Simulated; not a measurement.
## Ta(100) / 1 layer CaO / Ta(100) under bias

Wanted: I(V), the biased transmission and the potential profile of Ta(100) / 1 layer CaO / Ta(100).

Main program and level: unnamed code; plane-wave DFT, PBE+D3(BJ), PAW files; relaxation of a short slab with its lowest layers held; PAW set soft_1, in the first sound run; inputs show where later runs differ.

### Step 1. Starting point

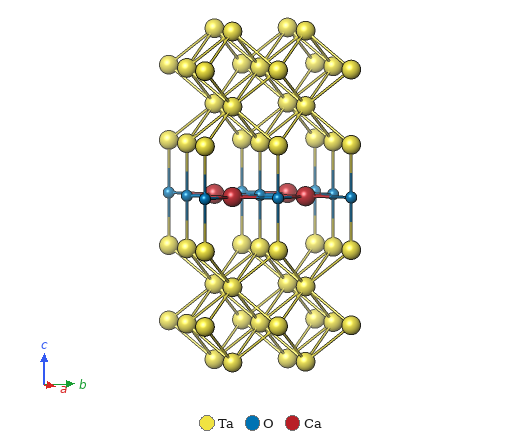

The starting structure, seen from the side, with the c axis up (tantalum yellow, oxygen blue, calcium red). 2×2×1 cells are drawn. Some periodic images of atoms are drawn too.

The cell holds 10 atoms: 8 Ta, 1 O and 1 Ca. Cell: a = 3.303 Å, b = 3.303 Å, c = 29.528 Å, α = 90.0°, β = 90.0°, γ = 90.0°. It derives from CaO and Ta. Vacuum lies along c.

As a file:

```cif
data_structure
_symmetry_space_group_name_H-M 'P 1'
_symmetry_Int_Tables_number 1
_cell_length_a 3.3026
_cell_length_b 3.3026
_cell_length_c 29.5278
_cell_angle_alpha 90.000
_cell_angle_beta 90.000
_cell_angle_gamma 90.000
_cell_volume 322.06
loop_
_atom_site_label
_atom_site_type_symbol
_atom_site_fract_x
_atom_site_fract_y
_atom_site_fract_z
_atom_site_occupancy
Ta1 Ta 0.50000 0.50000 0.20320 1
Ta2 Ta 0.00000 0.00000 0.25912 1
Ta3 Ta 0.50000 0.50000 0.31504 1
Ta4 Ta 0.00000 0.00000 0.37097 1
O5 O 0.00000 0.00000 0.44920 1
Ca6 Ca 0.50000 0.50000 0.44920 1
Ta7 Ta 0.00000 0.00000 0.52743 1
Ta8 Ta 0.50000 0.50000 0.58336 1
Ta9 Ta 0.00000 0.00000 0.63928 1
Ta10 Ta 0.50000 0.50000 0.69520 1
```

### Step 2. Relaxation of a short slab

The distances at the junction aren't known in advance. A short slab of four layers a side finds them cheaply; its lowest layers are held. D3(BJ) dispersion is added in case the barrier binds weakly; it also acts between the metal's atoms, where it tends to overbind.

input.yaml reads:

```yaml
crystal:
  lattice:
    - [3.30256, 0.0, 0.0]
    - [0.0, 3.30256, 0.0]
    - [0.0, 0.0, 29.5277808575]
  atoms:
    - { symbol: Ta, position: [0.5, 0.5, 0.2031984736] }
    - { symbol: Ta, position: [0.0, 0.0, 0.2591214029] }
    - { symbol: Ta, position: [0.5, 0.5, 0.3150443321] }
    - { symbol: Ta, position: [0.0, 0.0, 0.3709672614] }
    - { symbol: O, position: [0.0, 0.0, 0.4492003816] }
    - { symbol: Ca, position: [0.5, 0.5, 0.4492003816] }
    - { symbol: Ta, position: [0.0, 0.0, 0.5274335018] }
    - { symbol: Ta, position: [0.5, 0.5, 0.583356431] }
    - { symbol: Ta, position: [0.0, 0.0, 0.6392793603] }
    - { symbol: Ta, position: [0.5, 0.5, 0.6952022896] }
kpoints:
  mp_grid: { grid: [8, 8, 1] }
hamiltonian:
  xc: pbe
  dispersion: d3bj
  pseudopotentials: { kind: paw, paw: { folder: soft_1 } }
scf:
  occupations: { method: fermi_dirac, width: 0.1 }
relax:
  f_tol: 0.03
  max_steps: 80
  constraints: [{ sites: [0, 1] }]
output:
  write_potential: true
  write_density: true
  volumetric_format: npy
```

The run is started by

```
> dft run input.yaml --threads 4 --pin off --max-ram 15360MiB --backend cpu --events-out ev --progress --plain --runs-dir out
```

Numbers of over 12 decimals in the logs are rounded to 6 here.

The program printed:

```text
Warning: crystal.symmetry: narrowed to the stabiliser of the relax constraints — unitary ops 16 → 8; lowered at sites 0, 1, 8, 9 (the operations that carried what is held of a site onto what its image site leaves free; the constrained walk keeps no symmetry that its constraints do not admit)
Engine: dft, aarch64-unknown-linux-gnu
Pseudopotentials: kind: paw
Pseudopotential: Ta, paw, valence charge 13, recommended cutoff 420 eV (normal), soft_1/Ta.paw
Pseudopotential: O, paw, valence charge 6, recommended cutoff 420 eV (normal), soft_1/O.paw
Pseudopotential: Ca, paw, valence charge 10, recommended cutoff 420 eV (normal), soft_1/Ca.paw
Functional definition: PBE
  parameter kappa = 0.804
  parameter beta = 0.066725
  exchange = pbe_x(kappa = kappa, mu = beta*pi^2/3)
  correlation = pbe_c(beta = beta)
Crystal: 10 atoms, lattice volume = 322.057 Å³
Basis set: ecut = 420 eV, 6331 PW (Γ), exchange–correlation on 48×48×400 points (8 copies of the dense FFT grid, shifted against one another)
Bands: 72, of which v1, the nominal top of the filled ones, is band 60 counted from 1 (59 counted from 0)
Symmetry: 8 space group operations
k-points: 15 of 64
Non-local potential: Ta, projectors of the file, l = 0: 3, l = 1: 2, l = 2: 2, l = 3: 1
Non-local potential: O, projectors of the file, l = 0: 2, l = 1: 2, l = 2: 1
Non-local potential: Ca, projectors of the file, l = 0: 3, l = 1: 2, l = 2: 2
PAW form: soft (Blöchl's): semilocal exchange-correlation on the pseudo side does not see the compensation charge
PAW one-centre angular grid: Ta, 590 points (default); XC on 64 Gauss nodes
PAW one-centre angular grid: O, 110 points (default); XC on 64 Gauss nodes
PAW one-centre angular grid: Ca, 110 points (default); XC on 64 Gauss nodes
Initial density: superposition of atomic densities (neutral atoms: chi_scale 0, normalization atom)
Initial wavefunctions: pseudopotential atomic-orbital guess
Functional: x = pbe(κ = 0.804, μ = 0.219515), c = pbe(β = 0.066725)
SCF iter   1: F=—  HF=-81860.366510 eV  |F-HF|=—  |Δ(HF+E_count)|=         —  Δρ=6.19e-2  dr2=1.13e2  ethr=3.10e-3  ⟨swp⟩=12.5  Hψ=5555  notcnv=0  defer=2
preconditioner: auto → LDOS  [metal: Δε(μ)=0.005 eV  Ē_g=4.860 eV  σ=0.100 eV  W_gap=0.01  n_scr=72 (ndim 8)  ℏωp=14.0 eV  f_vac=0.379  D(μ)=7.56/eV (n_scr^D=46)  β→1.0]
SCF iter   2: F=—  HF=-81882.458812 eV  |F-HF|=—  |Δ(HF+E_count)|=    2.21e1  Δρ=1.25e-1  dr2=1.97e3  ethr=3.10e-3  ⟨swp⟩=13.5  Hψ=10551  notcnv=0  defer=4  recentre
SCF iter   3: F=—  HF=-81855.670962 eV  |F-HF|=—  |Δ(HF+E_count)|=    2.68e1  Δρ=3.82e-2  dr2=7.19e1  ethr=3.10e-3  ⟨swp⟩=11.9  Hψ=5721  notcnv=0  defer=8
SCF iter   4: F=—  HF=-81853.505730 eV  |F-HF|=—  |Δ(HF+E_count)|=    2.17e0  Δρ=1.62e-2  dr2=1.50e1  ethr=3.10e-3  ⟨swp⟩=7.1  Hψ=2551  notcnv=0  defer=9
SCF iter   5: F=—  HF=-81852.654623 eV  |F-HF|=—  |Δ(HF+E_count)|=   8.51e-1  Δρ=4.70e-3  dr2=8.01e-1  ethr=3.10e-3  ⟨swp⟩=4.5  Hψ=2073  notcnv=0  defer=1
SCF iter   6: F=—  HF=-81852.357148 eV  |F-HF|=—  |Δ(HF+E_count)|=   2.97e-1  Δρ=6.11e-3  dr2=1.25e0  ethr=6.68e-4  ⟨swp⟩=3.9  Hψ=1820  notcnv=0  defer=1
SCF iter   7: F=—  HF=-81853.322153 eV  |F-HF|=—  |Δ(HF+E_count)|=   9.65e-1  Δρ=9.77e-3  dr2=2.14e1  ethr=6.68e-4  ⟨swp⟩=7.0  Hψ=3363  notcnv=0  defer=2  recentre
SCF iter   8: F=—  HF=-81852.301756 eV  |F-HF|=—  |Δ(HF+E_count)|=    1.02e0  Δρ=1.94e-3  dr2=2.14e-1  ethr=6.68e-4  ⟨swp⟩=6.5  Hψ=2689  notcnv=0  defer=3
SCF iter   9: F=—  HF=-81852.295440 eV  |F-HF|=—  |Δ(HF+E_count)|=   6.32e-3  Δρ=9.22e-4  dr2=2.79e-2  ethr=1.78e-4  ⟨swp⟩=4.4  Hψ=1664  notcnv=0  defer=1
SCF iter  10: F=—  HF=-81852.292919 eV  |F-HF|=—  |Δ(HF+E_count)|=   2.52e-3  Δρ=3.60e-4  dr2=1.02e-2  ethr=2.33e-5  ⟨swp⟩=2.1  Hψ=1328  notcnv=0
SCF iter  11: F=—  HF=-81852.294261 eV  |F-HF|=—  |Δ(HF+E_count)|=   1.34e-3  Δρ=1.97e-4  dr2=1.17e-2  ethr=8.53e-6  ⟨swp⟩=1.9  Hψ=1247  notcnv=0
SCF iter  12: F=—  HF=-81852.293762 eV  |F-HF|=—  |Δ(HF+E_count)|=   5.00e-4  Δρ=1.62e-4  dr2=9.39e-3  ethr=8.53e-6  ⟨swp⟩=1.2  Hψ=1084  notcnv=0
SCF iter  13: F=—  HF=-81852.293297 eV  |F-HF|=—  |Δ(HF+E_count)|=   4.64e-4  Δρ=1.29e-4  dr2=6.17e-3  ethr=7.82e-6  ⟨swp⟩=1.2  Hψ=1085  notcnv=0
SCF iter  14: F=—  HF=-81852.293181 eV  |F-HF|=—  |Δ(HF+E_count)|=   1.16e-4  Δρ=7.24e-5  dr2=1.67e-3  ethr=5.14e-6  ⟨swp⟩=1.8  Hψ=1173  notcnv=0
SCF iter  15: F=—  HF=-81852.293952 eV  |F-HF|=—  |Δ(HF+E_count)|=   7.71e-4  Δρ=2.72e-5  dr2=3.78e-6  ethr=1.39e-6  ⟨swp⟩=2.2  Hψ=1296  notcnv=0
SCF iter  16: F=-81852.293960 eV  HF=-81852.293960 eV  |F-HF|=5.68e-7  |Δ(HF+E_count)|=   7.87e-6  Δρ=1.77e-5  dr2=9.14e-7  ethr=3.15e-9  ⟨swp⟩=14.7  Hψ=9988  notcnv=0
SCF 1 converged in 16 iterations: F = -81852.293960 eV  dr2 = 9.14e-7
  greatest PAW one-centre occupation: 0.999 electrons in one spin orbital (limit 2), on the Ta atom at site 8 (counted from 0), in its partial waves of l = 0
relax step   1: F+E_penalty+E_count = -81852.29395954 eV  Δ(F+E_penalty+E_count) = +0.000e0 eV  max|allowed force component| = 9.753e-1 eV/Å  Δτ_max = 0.0000 Å  (16 SCF iters, dr2 threshold 2.25e-5 eV, accepted)
Initial density: handed on by an earlier stage of this run
Initial wavefunctions: those handed on with the density
SCF iter   1: F=—  HF=-81852.541607 eV  |F-HF|=—  |Δ(HF+E_count)|=         —  Δρ=1.09e-2  dr2=4.39e0  ethr=3.10e-3  ⟨swp⟩=8.3  Hψ=2942  notcnv=0  defer=1
preconditioner: auto → LDOS  [metal: Δε(μ)=0.040 eV  Ē_g=3.934 eV  σ=0.100 eV  W_gap=0.10  n_scr=72 (ndim 8)  ℏωp=14.0 eV  f_vac=0.387  D(μ)=10.68/eV (n_scr^D=82)  β→1.0]
SCF iter   2: F=—  HF=-81852.426157 eV  |F-HF|=—  |Δ(HF+E_count)|=   1.15e-1  Δρ=4.43e-3  dr2=1.63e-1  ethr=3.10e-3  ⟨swp⟩=2.7  Hψ=1427  notcnv=0  defer=1
SCF iter   3: F=—  HF=-81852.410434 eV  |F-HF|=—  |Δ(HF+E_count)|=   1.57e-2  Δρ=1.68e-3  dr2=3.73e-2  ethr=1.35e-4  ⟨swp⟩=2.8  Hψ=2113  notcnv=0
SCF iter   4: F=—  HF=-81852.406812 eV  |F-HF|=—  |Δ(HF+E_count)|=   3.62e-3  Δρ=5.86e-4  dr2=3.88e-3  ethr=3.11e-5  ⟨swp⟩=2.1  Hψ=1386  notcnv=0
SCF iter   5: F=—  HF=-81852.406584 eV  |F-HF|=—  |Δ(HF+E_count)|=   2.28e-4  Δρ=1.98e-4  dr2=3.35e-4  ethr=3.24e-6  ⟨swp⟩=2.0  Hψ=1403  notcnv=0
SCF iter   6: F=—  HF=-81852.406573 eV  |F-HF|=—  |Δ(HF+E_count)|=   1.11e-5  Δρ=1.07e-4  dr2=4.71e-5  ethr=4.95e-8  ⟨swp⟩=12.5  Hψ=10959  notcnv=0
SCF iter   7: F=-81852.406564 eV  HF=-81852.406567 eV  |F-HF|=2.29e-6  |Δ(HF+E_count)|=   6.30e-6  Δρ=2.74e-5  dr2=4.22e-6  ethr=3.92e-8  ⟨swp⟩=13.2  Hψ=10904  notcnv=0
SCF 2 converged in 7 iterations: F = -81852.406564 eV  dr2 = 4.22e-6
  greatest PAW one-centre occupation: 0.999 electrons in one spin orbital (limit 2), on the Ta atom at site 1 (counted from 0), in its partial waves of l = 0
relax step   2: F+E_penalty+E_count = -81852.40656429 eV  Δ(F+E_penalty+E_count) = -1.126e-1 eV  max|allowed force component| = 9.252e-1 eV/Å  Δτ_max = 0.1947 Å  (7 SCF iters, dr2 threshold 5.94e-5 eV, accepted)
SCF iter   1: F=—  HF=-81852.714185 eV  |F-HF|=—  |Δ(HF+E_count)|=         —  Δρ=1.22e-2  dr2=7.25e0  ethr=3.10e-3  ⟨swp⟩=6.3  Hψ=2649  notcnv=0
preconditioner: auto → LDOS  [metal: Δε(μ)=0.010 eV  Ē_g=4.010 eV  σ=0.100 eV  W_gap=0.02  n_scr=72 (ndim 8)  ℏωp=14.0 eV  f_vac=0.396  D(μ)=10.48/eV (n_scr^D=82)  β→1.0]
SCF iter   2: F=—  HF=-81852.535066 eV  |F-HF|=—  |Δ(HF+E_count)|=   1.79e-1  Δρ=4.17e-3  dr2=2.74e-1  ethr=3.10e-3  ⟨swp⟩=2.5  Hψ=1358  notcnv=0
SCF iter   3: F=—  HF=-81852.523756 eV  |F-HF|=—  |Δ(HF+E_count)|=   1.13e-2  Δρ=2.04e-3  dr2=7.38e-2  ethr=2.29e-4  ⟨swp⟩=2.1  Hψ=1788  notcnv=0
SCF iter   4: F=—  HF=-81852.519190 eV  |F-HF|=—  |Δ(HF+E_count)|=   4.57e-3  Δρ=6.07e-4  dr2=3.05e-3  ethr=6.15e-5  ⟨swp⟩=2.1  Hψ=1473  notcnv=0
SCF iter   5: F=—  HF=-81852.518781 eV  |F-HF|=—  |Δ(HF+E_count)|=   4.09e-4  Δρ=4.56e-4  dr2=7.84e-4  ethr=2.54e-6  ⟨swp⟩=2.1  Hψ=1478  notcnv=0
SCF iter   6: F=—  HF=-81852.518670 eV  |F-HF|=—  |Δ(HF+E_count)|=   1.11e-4  Δρ=8.67e-5  dr2=6.58e-5  ethr=6.53e-7  ⟨swp⟩=2.7  Hψ=1483  notcnv=0
SCF iter   7: F=-81852.518662 eV  HF=-81852.518667 eV  |F-HF|=5.58e-6  |Δ(HF+E_count)|=   3.20e-6  Δρ=3.40e-5  dr2=1.39e-5  ethr=4.46e-8  ⟨swp⟩=13.7  Hψ=11478  notcnv=0
SCF 3 converged in 7 iterations: F = -81852.518662 eV  dr2 = 1.39e-5
relax step   3: F+E_penalty+E_count = -81852.51866167 eV  Δ(F+E_penalty+E_count) = -1.121e-1 eV  max|allowed force component| = 3.952e-1 eV/Å  Δτ_max = 0.1944 Å  (7 SCF iters, dr2 threshold 5.35e-5 eV, accepted)
[...]
relax step   4: F+E_penalty+E_count = -81852.61198166 eV  Δ(F+E_penalty+E_count) = -9.332e-2 eV  max|allowed force component| = 1.616e-1 eV/Å  Δτ_max = 0.1940 Å  (7 SCF iters, dr2 threshold 2.85e-5 eV, accepted)
[...]
relax step   5: F+E_penalty+E_count = -81852.63851822 eV  Δ(F+E_penalty+E_count) = -2.654e-2 eV  max|allowed force component| = 1.292e-1 eV/Å  Δτ_max = 0.1941 Å  (8 SCF iters, dr2 threshold 4.37e-6 eV, accepted)
[...]
relax step   6: F+E_penalty+E_count = -81852.63926107 eV  Δ(F+E_penalty+E_count) = -7.429e-4 eV  max|allowed force component| = 9.129e-2 eV/Å  Δτ_max = 0.0251 Å  (6 SCF iters, dr2 threshold 2.79e-6 eV, accepted)
[...]
relax step   7: F+E_penalty+E_count = -81852.63998755 eV  Δ(F+E_penalty+E_count) = -7.265e-4 eV  max|allowed force component| = 4.935e-3 eV/Å  Δτ_max = 0.0154 Å  (4 SCF iters, dr2 threshold 4.16e-6 eV, accepted)
iter 1 solved again at ethr=2.84e-9 eV; its pass at ethr=3.10e-3 eV (dr2=3.41e-6 eV) is discarded
SCF iter   1: F=—  HF=-81852.640282 eV  |F-HF|=—  |Δ(HF+E_count)|=         —  Δρ=2.44e-5  dr2=3.40e-6  ethr=2.84e-9  ⟨swp⟩=1.1  Hψ=2611  notcnv=0
preconditioner: auto → LDOS  [metal: Δε(μ)=0.009 eV  Ē_g=4.058 eV  σ=0.100 eV  W_gap=0.02  n_scr=72 (ndim 8)  ℏωp=14.0 eV  f_vac=0.405  D(μ)=10.63/eV (n_scr^D=82)  β→1.0]
SCF iter   2: F=—  HF=-81852.639990 eV  |F-HF|=—  |Δ(HF+E_count)|=   2.92e-4  Δρ=1.69e-5  dr2=1.77e-6  ethr=2.83e-9  ⟨swp⟩=2.1  Hψ=1973  notcnv=0
SCF iter   3: F=—  HF=-81852.639990 eV  |F-HF|=—  |Δ(HF+E_count)|=   1.54e-7  Δρ=6.55e-6  dr2=1.99e-7  ethr=1.47e-9  ⟨swp⟩=2.0  Hψ=1651  notcnv=0
SCF iter   4: F=-81852.639990 eV  HF=-81852.639990 eV  |F-HF|=5.94e-8  |Δ(HF+E_count)|=   4.13e-8  Δρ=4.44e-6  dr2=7.32e-8  ethr=8.33e-11  ⟨swp⟩=11.1  Hψ=8280  notcnv=0
SCF 8 converged in 4 iterations: F = -81852.639990 eV  dr2 = 7.32e-8
relax step   8: F+E_penalty+E_count = -81852.63998969 eV  Δ(F+E_penalty+E_count) = -2.138e-6 eV  max|allowed force component| = 5.401e-3 eV/Å  Δτ_max = 0.0000 Å  (4 SCF iters, accepted)
NSCF: frozen V_eff on 15 k-points
the band table was solved once a step of the walk had ended and its energy, with any forces and stress, was formed, with the checks that follow a solve (5104 applications of the Hamiltonian). They found nothing against the state; the energy, forces and stress were not computed again (output.eigenvalues in the input reference)
WARN: The output density's exchange-correlation potential varies sharply where the density is thin. Do not read a vacuum level from v_tot or v_xc, or from such a field of the output density. On a cell that repeats whose density bears no net charge and no dipole along the vacuum's axis use v_es (v_loc + v_h of the components); under efield.dipole_correction with no amplitude use v_es + v_field, which holds any externa [...]
SCF converged after 4 iterations
Free energy (F): -81852.639990 eV
Harris-Foulkes:  -81852.639990 eV  (|F-HF|=5.94e-8)
Internal energy: -81852.288310 eV  (E = F + TS)
E sigma→0 (E₀):  -81852.464150 eV
Entropy (-TS):   -0.351680 eV (-35.168 meV/atom)
Fermi energy:    7.655884 eV
--- Per-component energies (eV) ---
  E_band       = -2165.066115
  E_kinetic    = 3569.612741
  E_local      = -133018.294186  (includes V_loc(G=0)·N_el)
  E_nonlocal   = 55.262329
  E_hartree    = 65141.461624
  E_xc         = -2766.417418
  E_vxc        = -2115.135251  (∫ρ·V_xc dr)
  E_paw        = -67464.867567  (= ΣΔE_a)
  E_vpaw       = -939.382608  (= ΣTr[D̂ρ^β])
  E_aug_tail   = 0.001499  (compensation charges beyond the density's cutoff)
  E_ewald      = 52635.716224
  E_disp       = -4.763554  (pairwise vdW)
  E_smearing   = -0.351680  (= −TS)
  E_closure    = -0.000000  (closes the sum)
  Σ components = -81852.639990   (vs F -81852.639990, Δ=0.00e0)
--- Forces (eV/Å), atoms counted from 1 ---
  atom   1  Ta     0.00000000    -0.00000000     0.87966854
  atom   2  Ta    -0.00000000    -0.00000000    -0.87989631
  atom   3  Ta     0.00000000     0.00000000     0.00389885
  atom   4  Ta    -0.00000000     0.00000000    -0.00540088
  atom   5  O      0.00000000     0.00000000     0.00444899
  atom   6  Ca    -0.00000000    -0.00000000    -0.00029812
  atom   7  Ta     0.00000000     0.00000000     0.00085855
  atom   8  Ta    -0.00000000     0.00000000    -0.00410292
  atom   9  Ta    -0.00000000    -0.00000000    -0.00088706
  atom  10  Ta     0.00000000    -0.00000000     0.00165349
  max |Σ_I F_I| component: 5.69e-5 eV/Å
--- Band table (eV; the first three rows and the last of 15) ---
  k-point 0: bands = [... 56 lower, 8.1039, 8.1039, 8.1784, 8.1784, 8.1845, 8.2544, 8.2544, 8.3552, ... 8 higher]
  k-point 1: bands = [... 56 lower, 7.6175, 7.6461, 7.7460, 7.8585, 8.1319, 8.3584, 8.4955, 8.5657, ... 8 higher]
  k-point 2: bands = [... 56 lower, 7.0081, 7.0767, 7.5421, 7.6537, 7.9878, 8.1747, 8.3215, 8.3821, ... 8 higher]
  k-point 14: bands = [... 56 lower, 6.7388, 6.7388, 7.3120, 7.3120, 8.2337, 8.2337, 9.6634, 9.6634, ... 8 higher]
--- Relaxed structure (8 steps of the walk, 8 accepted, 0 SCFs on fresh bases) ---
  F+E_penalty+E_count = -81852.63998969 eV   max|allowed force component| = 5.401e-3 eV/Å
  atoms:
    - { symbol: Ta, position: [0.500000, 0.500000, 0.203198] }
    - { symbol: Ta, position: [0.0, 0.0, 0.25912140289] }
    - { symbol: Ta, position: [0.500000, 0.500000, 0.314639] }
    - { symbol: Ta, position: [-7.211465827362775e-18, 0, 0.366816] }
    - { symbol: O, position: [-1.5961963447992093e-17, 0, 0.440012] }
    - { symbol: Ca, position: [0.500000, 0.500000, 0.439993] }
    - { symbol: Ta, position: [-2.4901611858368955e-17, 0, 0.513098] }
    - { symbol: Ta, position: [0.500000, 0.500000, 0.565603] }
    - { symbol: Ta, position: [-3.032828590443122e-17, 0, 0.621820] }
    - { symbol: Ta, position: [0.500000, 0.500000, 0.672372] }
```

The job ended after 81 s (4 threads of Arm Neoverse V1, shared host; peak memory 0.9 GiB).

The steps of the relaxation:

```
step  energy less that of the first step (eV)  largest force component (eV/Å)
   1                                   0.0000                          0.9753
   2                                  -0.1126                          0.9252
   3                                  -0.2247                          0.3952
   4                                  -0.3180                          0.1616
   5                                  -0.3446                          0.1292
   6                                  -0.3453                          0.0913
   7                                  -0.3460                          0.0049
   8                                  -0.3460                          0.0054
```

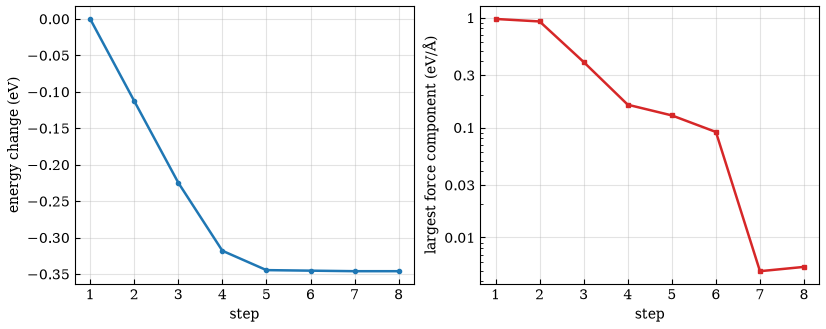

Energy and largest force along the relaxation.

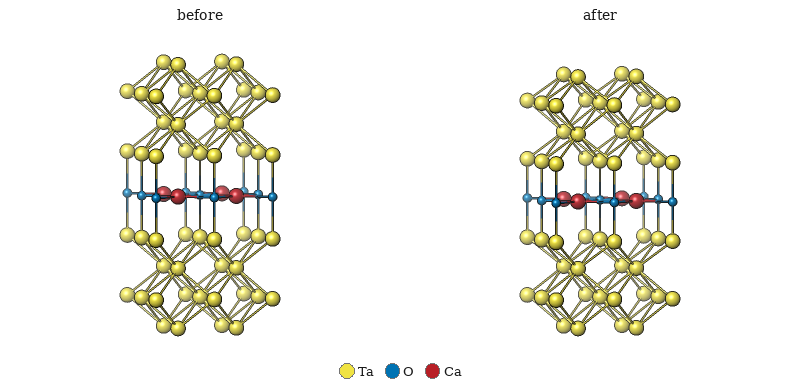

Before and after, at one scale.

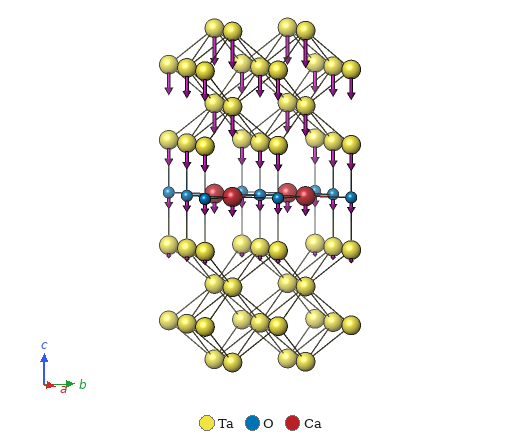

Displacements in the relaxation, exaggerated; the longest in the cell stands for 0.67 Å. 2×2×1 cells are drawn. Some periodic images of atoms are drawn too.

The atoms that moved most (Å):

```
atom     dx     dy      dz  length
Ta10  0.000  0.000  -0.674   0.674
 Ta8  0.000  0.000  -0.524   0.524
 Ta9  0.000  0.000  -0.516   0.516
 Ta7  0.000  0.000  -0.423   0.423
 Ca6  0.000  0.000  -0.272   0.272
  O5  0.000  0.000  -0.271   0.271
 Ta4  0.000  0.000  -0.123   0.123
 Ta3  0.000  0.000  -0.012   0.012
```

Numbers from this step:

* free energy: -81852.6400 eV
* energy at zero smearing: -81852.4641 eV
* Fermi energy: 7.656 eV

The largest force component on a free atom ends at 0.0054 eV/Å, under the tolerance of 0.03, after 8 steps.

(Continued in part 2 of 2.)

[Logs are printed without paths, hosts, clocks, repeated set-up lines and the standing remarks that a program may print on its own settings, such as how far it seeks lower states.]

[Hosts, paths, dates, database ids (printed as entryN), source tags and the programs' standing remarks are cut or masked in the printed files.]
